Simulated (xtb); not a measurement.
**Geometry relaxation, with input and output: C₂H₅AsSi (part 2 of 3)**

Continued. System: C₂H₅AsSi. Method: GFN2-xTB (xtb 6.7.1 later snapshot). 

Geometry of the input (Å):
```
C  0.5383  0.7982  -2.3976
C  0.4842  0.5694  -1.1989
Si 0.3854  0.4875  0.6643
As -1.5448  -0.9323  1.0248
H  0.4855  1.0109  -3.4612
H  0.2419  1.6841  1.1921
H  1.5566  -0.2301  1.0537
H  -0.9529  -2.1386  0.5302
H  -1.0667  -1.1760  2.4867
```

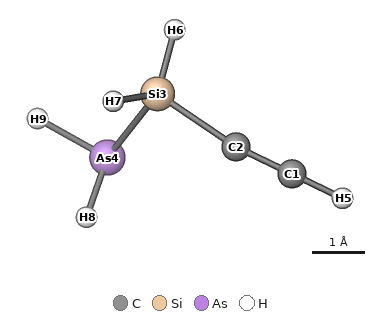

**Figure 1.** The starting structure (ball-and-stick view, seen at a tilt; atoms are numbered from 1 in the order of the input).

Log, continued:
```
 iter      E             dE          RMSdq      gap      omega  full diag
   1    -11.0220403 -0.110220E+02  0.149E-01    4.17       0.0  T
   2    -11.0220421 -0.181114E-05  0.968E-02    4.18       1.0  T
   3    -11.0220395  0.259690E-05  0.401E-02    4.18       1.0  T
   4    -11.0220376  0.192940E-05  0.373E-02    4.19       1.0  T
   5    -11.0220429 -0.533432E-05  0.159E-02    4.19       2.1  T
   6    -11.0220432 -0.279012E-06  0.383E-03    4.18       8.7  T
   7    -11.0220432 -0.115937E-07  0.218E-03    4.18      15.3  T
   8    -11.0220432 -0.158547E-08  0.589E-04    4.18      56.6  T
   9    -11.0220432 -0.157222E-09  0.123E-04    4.18     270.7  T
     SCC iter.                  ...        0 min,  0.002 sec
     gradient                   ...        0 min,  0.001 sec
 * total energy  :   -10.8420307 Eh     change       -0.2144213E-03 Eh
   gradient norm :     0.0083941 Eh/α   predicted    -0.1679152E-03 ( -21.69%)
   displ. norm   :     0.0515937 α      lambda       -0.2234512E-03
   maximum displ.:     0.0266351 α      in ANC's #5, #3, #12, ...

........................................................................
.............................. CYCLE    6 ..............................
........................................................................

 iter      E             dE          RMSdq      gap      omega  full diag
   1    -11.0211931 -0.110212E+02  0.154E-01    4.19       0.0  T
   2    -11.0211944 -0.127241E-05  0.946E-02    4.20       1.0  T
   3    -11.0211934  0.102135E-05  0.396E-02    4.20       1.0  T
   4    -11.0211914  0.200153E-05  0.353E-02    4.21       1.0  T
   5    -11.0211947 -0.326867E-05  0.145E-02    4.21       2.3  T
   6    -11.0211951 -0.400546E-06  0.391E-03    4.21       8.5  T
   7    -11.0211951 -0.304051E-07  0.152E-03    4.21      21.9  T
   8    -11.0211951 -0.351763E-09  0.574E-04    4.21      58.1  T
   9    -11.0211951 -0.675193E-11  0.344E-04    4.21      96.8  T
     SCC iter.                  ...        0 min,  0.002 sec
     gradient                   ...        0 min,  0.001 sec
 * total energy  :   -10.8421904 Eh     change       -0.1596059E-03 Eh
   gradient norm :     0.0068400 Eh/α   predicted    -0.1120223E-03 ( -29.81%)
   displ. norm   :     0.0469414 α      lambda       -0.1685411E-03
   maximum displ.:     0.0269106 α      in ANC's #12, #5, #3, ...

........................................................................
.............................. CYCLE    7 ..............................
........................................................................

 iter      E             dE          RMSdq      gap      omega  full diag
   1    -11.0215516 -0.110216E+02  0.148E-01    4.23       0.0  T
   2    -11.0215527 -0.108439E-05  0.897E-02    4.23       1.0  T
   3    -11.0215524  0.286230E-06  0.328E-02    4.24       1.0  T
   4    -11.0215509  0.150802E-05  0.241E-02    4.24       1.4  T
   5    -11.0215527 -0.175971E-05  0.122E-02    4.24       2.7  T
   6    -11.0215531 -0.408604E-06  0.341E-03    4.24       9.8  T
   7    -11.0215531 -0.176156E-07  0.120E-03    4.24      27.7  T
   8    -11.0215531 -0.523011E-09  0.520E-04    4.24      64.1  T
   9    -11.0215531 -0.221156E-11  0.279E-04    4.24     119.3  T
     SCC iter.                  ...        0 min,  0.002 sec
     gradient                   ...        0 min,  0.001 sec
 * total energy  :   -10.8422965 Eh     change       -0.1061914E-03 Eh
   gradient norm :     0.0035835 Eh/α   predicted    -0.8445632E-04 ( -20.47%)
   displ. norm   :     0.0238178 α      lambda       -0.4721868E-04
   maximum displ.:     0.0133278 α      in ANC's #12, #1, #8, ...

........................................................................
.............................. CYCLE    8 ..............................
........................................................................

 iter      E             dE          RMSdq      gap      omega  full diag
   1    -11.0220675 -0.110221E+02  0.646E-02    4.25       0.0  T
   2    -11.0220678 -0.246112E-06  0.403E-02    4.25       1.0  T
   3    -11.0220668  0.102750E-05  0.171E-02    4.25       1.9  T
   4    -11.0220665  0.297614E-06  0.144E-02    4.25       2.3  T
   5    -11.0220679 -0.145804E-05  0.485E-03    4.25       6.9  T
   6    -11.0220679 -0.103470E-07  0.175E-03    4.25      19.0  T
   7    -11.0220679 -0.264937E-08  0.747E-04    4.25      44.6  T
   8    -11.0220679 -0.251145E-09  0.234E-04    4.25     142.4  T
     SCC iter.                  ...        0 min,  0.002 sec
     gradient                   ...        0 min,  0.001 sec
 * total energy  :   -10.8423280 Eh     change       -0.3143742E-04 Eh
   gradient norm :     0.0022316 Eh/α   predicted    -0.2362376E-04 ( -24.85%)
   displ. norm   :     0.0157775 α      lambda       -0.2181875E-04
   maximum displ.:     0.0093115 α      in ANC's #8, #12, #6, ...

........................................................................
.............................. CYCLE    9 ..............................
........................................................................

 iter      E             dE          RMSdq      gap      omega  full diag
   1    -11.0228380 -0.110228E+02  0.416E-02    4.26       0.0  T
   2    -11.0228381 -0.552528E-07  0.265E-02    4.26       1.3  T
   3    -11.0228371  0.104345E-05  0.127E-02    4.26       2.6  T
   4    -11.0228380 -0.946832E-06  0.574E-03    4.26       5.8  T
   5    -11.0228382 -0.173126E-06  0.253E-03    4.26      13.2  T
   6    -11.0228382 -0.132190E-08  0.979E-04    4.26      34.1  T
   7    -11.0228382 -0.869219E-09  0.507E-04    4.26      65.7  T
     SCC iter.                  ...        0 min,  0.002 sec
     gradient                   ...        0 min,  0.001 sec
 * total energy  :   -10.8423430 Eh     change       -0.1502957E-04 Eh
   gradient norm :     0.0018840 Eh/α   predicted    -0.1091094E-04 ( -27.40%)
   displ. norm   :     0.0248526 α      lambda       -0.1380152E-04
   maximum displ.:     0.0143961 α      in ANC's #8, #12, #6, ...

........................................................................
.............................. CYCLE   10 ..............................
........................................................................

 iter      E             dE          RMSdq      gap      omega  full diag
   1    -11.0232611 -0.110233E+02  0.582E-02    4.26       0.0  T
   2    -11.0232612 -0.134133E-06  0.379E-02    4.26       1.0  T
   3    -11.0232607  0.567454E-06  0.109E-02    4.26       3.1  T
   4    -11.0232611 -0.380593E-06  0.669E-03    4.26       5.0  T
   5    -11.0232613 -0.242000E-06  0.356E-03    4.26       9.4  T
   6    -11.0232613 -0.218535E-07  0.127E-03    4.26      26.3  T
   7    -11.0232613 -0.105994E-08  0.596E-04    4.26      55.9  T
   8    -11.0232613 -0.136854E-09  0.163E-04    4.26     204.2  T
     SCC iter.                  ...        0 min,  0.002 sec
     gradient                   ...        0 min,  0.001 sec
 * total energy  :   -10.8423545 Eh     change       -0.1145918E-04 Eh
   gradient norm :     0.0018948 Eh/α   predicted    -0.6904009E-05 ( -39.75%)
   displ. norm   :     0.0112101 α      lambda       -0.5654302E-05
   maximum displ.:     0.0056378 α      in ANC's #8, #6, #3, ...

........................................................................
.............................. CYCLE   11 ..............................
........................................................................

 iter      E             dE          RMSdq      gap      omega  full diag
   1    -11.0231794 -0.110232E+02  0.229E-02    4.26       0.0  T
   2    -11.0231795 -0.367585E-07  0.150E-02    4.25       2.2  T
   3    -11.0231794  0.102827E-06  0.495E-03    4.25       6.7  T
   4    -11.0231794  0.309628E-08  0.420E-03    4.25       7.9  T
   5    -11.0231795 -0.121569E-06  0.115E-03    4.25      29.1  T
   6    -11.0231795 -0.568896E-09  0.562E-04    4.25      59.3  T
   7    -11.0231795 -0.188761E-09  0.234E-04    4.25     142.6  T
     SCC iter.                  ...        0 min,  0.002 sec
     gradient                   ...        0 min,  0.001 sec
 * total energy  :   -10.8423604 Eh     change       -0.5968132E-05 Eh
   gradient norm :     0.0009706 Eh/α   predicted    -0.2827091E-05 ( -52.63%)
   displ. norm   :     0.0133912 α      lambda       -0.3474173E-05
   maximum displ.:     0.0069992 α      in ANC's #8, #2, #3, ...

........................................................................
.............................. CYCLE   12 ..............................
........................................................................

 iter      E             dE          RMSdq      gap      omega  full diag
   1    -11.0228130 -0.110228E+02  0.250E-02    4.25       0.0  T
   2    -11.0228130 -0.189911E-07  0.157E-02    4.25       2.1  T
   3    -11.0228129  0.122707E-06  0.566E-03    4.25       5.9  T
   4    -11.0228130 -0.122422E-06  0.265E-03    4.25      12.6  T
   5    -11.0228130 -0.944286E-08  0.166E-03    4.25      20.0  T
   6    -11.0228130 -0.717390E-08  0.515E-04    4.25      64.7  T
   7    -11.0228130  0.456364E-10  0.314E-04    4.25     106.3  T
     SCC iter.                  ...        0 min,  0.002 sec
     gradient                   ...        0 min,  0.001 sec
 * total energy  :   -10.8423635 Eh     change       -0.3041239E-05 Eh
   gradient norm :     0.0009783 Eh/α   predicted    -0.1735549E-05 ( -42.93%)
   displ. norm   :     0.0082032 α      lambda       -0.1425586E-05
   maximum displ.:     0.0045786 α      in ANC's #8, #3, #1, ...

........................................................................
.............................. CYCLE   13 ..............................
........................................................................

 iter      E             dE          RMSdq      gap      omega  full diag
   1    -11.0229499 -0.110229E+02  0.147E-02    4.25       0.0  T
   2    -11.0229499 -0.866598E-08  0.929E-03    4.25       3.6  T
   3    -11.0229499  0.240596E-07  0.443E-03    4.25       7.5  T
   4    -11.0229499 -0.275225E-07  0.121E-03    4.25      27.6  T
   5    -11.0229499  0.314378E-08  0.101E-03    4.25      33.1  T
   6    -11.0229499 -0.594517E-08  0.317E-04    4.25     105.2  T
   7    -11.0229499 -0.172429E-09  0.173E-04    4.25     193.0  T
     SCC iter.                  ...        0 min,  0.002 sec
     gradient                   ...        0 min,  0.001 sec
 * total energy  :   -10.8423650 Eh     change       -0.1494099E-05 Eh
   gradient norm :     0.0008189 Eh/α   predicted    -0.7137556E-06 ( -52.23%)
   displ. norm   :     0.0110160 α      lambda       -0.1712894E-05
   maximum displ.:     0.0062928 α      in ANC's #8, #3, #2, ...

........................................................................
.............................. CYCLE   14 ..............................
........................................................................

 iter      E             dE          RMSdq      gap      omega  full diag
   1    -11.0229224 -0.110229E+02  0.207E-02    4.25       0.0  T
   2    -11.0229224 -0.146147E-07  0.134E-02    4.25       2.5  T
   3    -11.0229224  0.419533E-07  0.543E-03    4.25       6.1  T
   4    -11.0229224 -0.486085E-07  0.184E-03    4.25      18.1  T
   5    -11.0229224  0.172201E-07  0.161E-03    4.25      20.7  T
   6    -11.0229224 -0.197628E-07  0.643E-04    4.25      51.8  T
   7    -11.0229224 -0.469578E-09  0.169E-04    4.25     197.0  T
     SCC iter.                  ...        0 min,  0.002 sec
     gradient                   ...        0 min,  0.001 sec
 * total energy  :   -10.8423667 Eh     change       -0.1724125E-05 Eh
   gradient norm :     0.0005128 Eh/α   predicted    -0.8552914E-06 ( -50.39%)
   displ. norm   :     0.0057584 α      lambda       -0.7170626E-06
   maximum displ.:     0.0030632 α      in ANC's #8, #2, #3, ...

........................................................................
.............................. CYCLE   15 ..............................
........................................................................

 iter      E             dE          RMSdq      gap      omega  full diag
   1    -11.0229738 -0.110230E+02  0.121E-02    4.25       0.0  T
   2    -11.0229738 -0.410042E-08  0.803E-03    4.25       4.1  T
   3    -11.0229738  0.110510E-07  0.222E-03    4.25      15.0  T
   4    -11.0229738 -0.946246E-08  0.125E-03    4.25      26.6  T
   5    -11.0229738  0.277389E-09  0.838E-04    4.25      39.8  T
   6    -11.0229738 -0.420268E-08  0.316E-04    4.25     105.6  T
     SCC iter.                  ...        0 min,  0.001 sec
     gradient                   ...        0 min,  0.001 sec
 * total energy  :   -10.8423674 Eh     change       -0.6871809E-06 Eh
   gradient norm :     0.0002852 Eh/α   predicted    -0.3591545E-06 ( -47.74%)
   displ. norm   :     0.0032847 α      lambda       -0.2459451E-06
   maximum displ.:     0.0021357 α      in ANC's #2, #7, #8, ...

   *** GEOMETRY OPTIMIZATION CONVERGED AFTER 15 ITERATIONS ***

------------------------------------------------------------------------
 total energy gain   :        -0.0200308 Eh      -12.5695 kcal/mol
 total RMSD          :         0.1440095 a0        0.0762 Å
 total power (kW/mol):        -3.5060638 (step) -866.3106 (real)
------------------------------------------------------------------------

 ANCopt (total)                0 d,  0 h,  0 min,  0.061 sec
 optimizer setup                ...        0 min,  0.000 sec (  0.130%)
 model hessian                  ...        0 min,  0.000 sec (  0.412%)
 ANC generation                 ...        0 min,  0.000 sec (  0.188%)
 coordinate transformation      ...        0 min,  0.000 sec (  0.145%)
 single point calculation       ...        0 min,  0.055 sec ( 91.260%)
 optimization log               ...        0 min,  0.001 sec (  1.648%)
 hessian update                 ...        0 min,  0.000 sec (  0.194%)
 rational function              ...        0 min,  0.001 sec (  1.399%)

================
 final structure:
================
9
 xtb: 6.7.1
C            0.49628838128684        0.80900569605908       -2.40201186678888
C            0.45187760864762        0.65994618582144       -1.20963857454515
Si           0.34370493209779        0.38596554870426        0.62093054582421
As          -1.56708668484994       -0.88059250035432        1.05264454044113
H            0.54281657433148        0.94849433821038       -3.44457428908836
H            0.24357589357435        1.71493680779603        1.25129751784956
H            1.62290122337023       -0.22584227540813        1.01938403809144
H           -0.91295882725872       -2.13976892048166        0.56163808769043
H           -1.09357910119967       -1.19900488034707        2.44431000052563

 Bond Distances (Angstroems)
 ---------------------------
C1-C2=1.2025         C1-H5=1.0529         C2-C1=1.2025         C2-Si3=1.8541        Si3-C2=1.8541        Si3-As4=2.3327
Si3-H6=1.4743        Si3-H7=1.4729        As4-Si3=2.3327       As4-H8=1.5015        As4-H9=1.5041        H5-C1=1.0529
H6-Si3=1.4743        H7-Si3=1.4729        H8-As4=1.5015        H9-As4=1.5041
 C  H  Rav=1.0529 sigma=0.0000  Rmin=1.0529  Rmax=1.0529     1
 C  C  Rav=1.2025 sigma=0.0000  Rmin=1.2025  Rmax=1.2025     1
 Si H  Rav=1.4736 sigma=0.0007  Rmin=1.4729  Rmax=1.4743     2
 Si C  Rav=1.8541 sigma=0.0000  Rmin=1.8541  Rmax=1.8541     1
 As H  Rav=1.5028 sigma=0.0013  Rmin=1.5015  Rmax=1.5041     2
 As Si Rav=2.3327 sigma=0.0000  Rmin=2.3327  Rmax=2.3327     1

 selected bond angles (degree)
 --------------------
H5-C1-C2=179.35                Si3-C2-C1=178.15               As4-Si3-C2=108.10              H6-Si3-C2=107.03
H6-Si3-As4=110.77              H7-Si3-C2=106.13               H7-Si3-As4=115.84              H7-Si3-H6=108.53
H8-As4-Si3= 92.18              H9-As4-Si3= 91.62              H9-As4-H8= 89.31

 selected dihedral angles (degree)
```

Timing: the xtb run behind this (9 atoms in its input) took 0.09 s of wall time on one thread of Arm Neoverse V1. The command was `xtb input.xyz --input xcontrol --gfn2 -o tight | tee xtb.out`. The host was shared, so the time is rough.
